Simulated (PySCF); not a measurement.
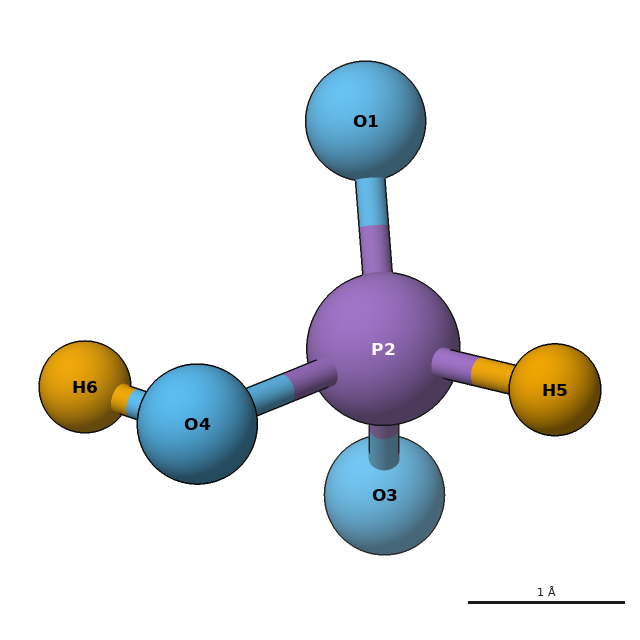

The atoms are numbered. Charge −1, singlet. Geometry: a distorted geometry made from a computed GFN2-xTB structure, not a minimum.

### What is the geometry at P2?

P2 has 4 neighbours (O1 at 1.48, O3 at 1.51, O4 at 1.62, H5 at 1.44 Å); the arrangement is tetrahedral.

### What is the geometry at O4?

O4 has 2 neighbours (P2 at 1.62, H6 at 0.90 Å); the arrangement is bent.

Run time: the PBE0/pcSseg-1 NMR shielding run behind this (6 atoms in its input) took 7.3 s (wall time) on one thread of Arm Neoverse N1, with a peak memory of 0.37 GiB. The host was shared with other jobs, which can slow a run.
